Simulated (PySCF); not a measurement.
**AsF3: one change and its effect**

System: AsF3 (Arsenic trifluoride).
Method of the first run: TDDFT HF/def2-SVPD, vertical, gas phase, core orbitals frozen in the response (PySCF 2.14.0).

The geometry comes from this level: PBE0-D3(BJ)/def2-SVP. Text and figures count atoms from 1; the logs count them from 0 in places.

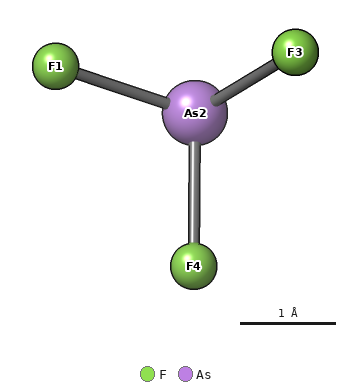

Fig. 1: The structure (ball-and-stick view, seen at a tilt; atoms are numbered from 1 in the order of the input).

## Input, the first run
```
{"job": {"kind": "uv", "xc": "HF", "basis": "def2-SVPD", "ip": true}, "charge": 0, "multiplicity": 1}
F     -0.837287    -1.214153    -0.239707
As    -0.001489     0.002727     0.653682
F      1.482804    -0.118715    -0.217770
F     -0.623569     1.339691    -0.241916
```

The first line tells a small driver script what to run in PySCF; the rest is the geometry in Å.

Hardware: 1 CPU thread, shared host.

## Output (the first run)
```
final grid: 47888 points
cycle   1  E = -2531.9706229668  dE = -7.012e-01  |g| = 7.408e-01  |ddm| = 2.527e+00
cycle   2  E = -2532.0403840512  dE = -6.976e-02  |g| = 5.008e-01  |ddm| = 1.156e+00
cycle   3  E = -2532.0788027742  dE = -3.842e-02  |g| = 4.604e-02  |ddm| = 3.625e-01
cycle   4  E = -2532.0796856106  dE = -8.828e-04  |g| = 1.447e-02  |ddm| = 1.015e-01
cycle   5  E = -2532.0798363089  dE = -1.507e-04  |g| = 3.801e-03  |ddm| = 5.152e-02
cycle   6  E = -2532.0798492289  dE = -1.292e-05  |g| = 1.018e-03  |ddm| = 1.702e-02
cycle   7  E = -2532.0798497530  dE = -5.241e-07  |g| = 3.107e-04  |ddm| = 2.782e-03
cycle   8  E = -2532.0798497836  dE = -3.061e-08  |g| = 5.653e-05  |ddm| = 6.570e-04
cycle   9  E = -2532.0798497850  dE = -1.387e-09  |g| = 1.076e-05  |ddm| = 1.466e-04
cycle  10  E = -2532.0798497850  dE = -5.275e-11  |g| = 4.497e-06  |ddm| = 2.178e-05
converged SCF energy = -2532.0798497850

Static polarisability (au): isotropic 26.746, principal 24.164 28.028 28.046

Singlet excitations
state   eV       nm        f      main configurations
  1   8.6247    143.8   0.27398   H->L 0.94
  2   8.6335    143.6   0.27446   H->L+1 0.94
  3  10.4575    118.6   0.35704   H->L+2 0.50, H->L+3 0.39
  4  11.6010    106.9   0.07724   H->L+2 0.47, H->L+3 0.38
  5  12.1497    102.0   0.00313   H-1->L 0.43, H-2->L+1 0.15, H-3->L 0.15
  6  12.1555    102.0   0.00310   H-1->L+1 0.41, H-2->L 0.16, H-3->L+1 0.15
  7  12.2716    101.0   0.00001   H-3->L 0.23, H-2->L+1 0.22, H-1->L+3 0.13
  8  12.3054    100.8   0.00637   H-3->L+1 0.37, H-2->L 0.36
  9  12.4708     99.4   0.07788   H-1->L 0.14, H-3->L 0.13, H-2->L+1 0.13
 10  12.4744     99.4   0.07774   H-1->L+1 0.15, H-3->L+1 0.13, H-2->L 0.12

Triplet excitations (Tamm-Dancoff, eV): 5.8910 5.9005 9.2493 10.6372
Vertical ionisation energy (delta-SCF) = 12.4145 eV
```

For the second run the input was changed thus:
```diff
-"xc": "HF"
+"xc": "wB97X-D"
```

Predict how the results change.

The total energies belong to different methods, so their difference says nothing on which is more stable or more accurate. The HOMO goes from −13.48 to −12.01 eV. The LUMO goes from 1.94 to 0.56 eV. The dipole moment goes from 2.87 to 2.64 D. The lowest excitation goes from 8.62 to 7.95 eV. The strongest computed line goes from 10.46 to 9.34 eV (the strongest in each run, whichever transition that is). The method changes from HF to wB97X-D. The SCF takes 11 iterations against 10.

## Output (the second run)
```
coarse grid: 23232 points
cycle   1  E = -2534.8269834995  dE = -5.132e-01  |g| = 8.899e-01  |ddm| = 2.367e+00
cycle   2  E = -2534.7493448347  dE =  7.764e-02  |g| = 1.202e+00  |ddm| = 1.704e+00
cycle   3  E = -2534.9696746197  dE = -2.203e-01  |g| = 3.995e-02  |ddm| = 8.181e-01
cycle   4  E = -2534.9699867066  dE = -3.121e-04  |g| = 1.281e-02  |ddm| = 7.526e-02
cycle   5  E = -2534.9700229846  dE = -3.628e-05  |g| = 4.910e-03  |ddm| = 1.874e-02
cycle   6  E = -2534.9700280155  dE = -5.031e-06  |g| = 9.096e-04  |ddm| = 7.452e-03
final grid: 47888 points
cycle   7  E = -2534.9701324982  dE = -5.228e-07  |g| = 1.065e-03  |ddm| = 3.539e-03
cycle   8  E = -2534.9701324679  dE =  3.024e-08  |g| = 1.321e-03  |ddm| = 1.603e-03
cycle   9  E = -2534.9701327353  dE = -2.674e-07  |g| = 6.967e-05  |ddm| = 8.331e-04
cycle  10  E = -2534.9701327403  dE = -4.956e-09  |g| = 3.797e-05  |ddm| = 3.324e-04
cycle  11  E = -2534.9701327406  dE = -3.038e-10  |g| = 4.137e-06  |ddm| = 8.198e-05
converged SCF energy = -2534.9701327406

Static polarisability (au): isotropic 29.511, principal 27.250 30.630 30.654

Singlet excitations
state   eV       nm        f      main configurations
  1   7.9505    155.9   0.16119   H->L 0.95
  2   7.9592    155.8   0.16139   H->L+1 0.95
  3   9.3376    132.8   0.21216   H->L+2 0.88
  4   9.5304    130.1   0.01460   H-1->L 0.69, H-3->L 0.13, H-2->L+1 0.10
  5   9.5397    130.0   0.01415   H-1->L+1 0.66, H-2->L 0.13, H-3->L+1 0.12
  6   9.6197    128.9   0.00012   H-3->L 0.51, H-2->L+1 0.47
  7   9.6597    128.4   0.01824   H-2->L 0.38, H-3->L+1 0.29, H-1->L+1 0.23
  8   9.6605    128.3   0.01774   H-2->L+1 0.39, H-3->L 0.31, H-1->L 0.21
  9   9.7390    127.3   0.07544   H-3->L+1 0.50, H-2->L 0.39
 10  10.3083    120.3   0.00000   H-5->L 0.47, H-4->L+1 0.45

Triplet excitations (Tamm-Dancoff, eV): 6.2614 6.2704 8.5242 9.0987
Vertical ionisation energy (delta-SCF) = 12.8799 eV
```

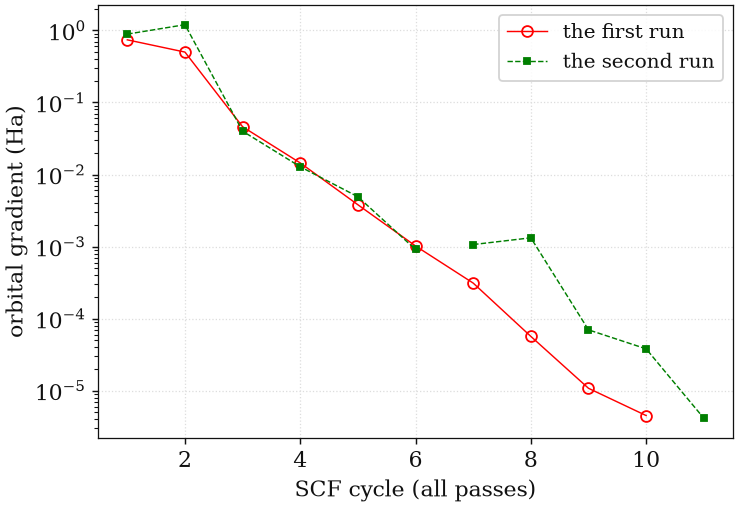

Fig. 2: Convergence of the two runs: orbital gradient against the SCF cycle. A break in a curve parts two SCF passes (coarse and final grid). The first run takes 10 cycles in all, and the second run takes 11.

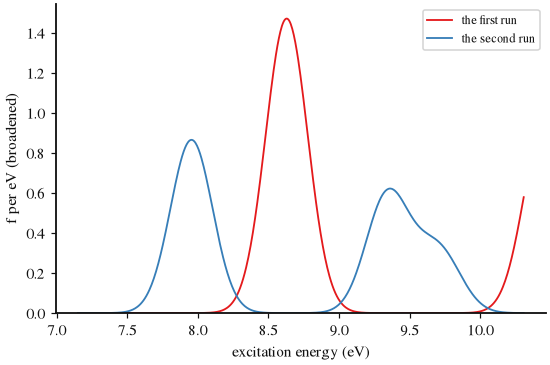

Fig. 3: Absorption of the two runs from their computed states, each broadened by a Gaussian of 0.35 eV full width; the range ends where the shorter list of states ends.

## The two runs side by side

| quantity | the first run | the second run |
| --- | --- | --- |
| outcome | converged | converged |
| total energy (hartree) | −2532.079850 | −2534.970133 |
| HOMO (eV) | −13.48 | −12.01 |
| LUMO (eV) | 1.94 | 0.56 |
| dipole moment (D) | 2.87 | 2.64 |
| lowest excitation (eV) | 8.62 | 7.95 |
| SCF iterations | 10 | 11 |
| strongest computed line (eV) | 10.46 | 9.34 |
| basis functions | 107 | 107 |
| wall time (shared host) | 3.1 s | 9 s |

For both runs: Spin–orbit coupling is left out, which matters for the heavy atoms.
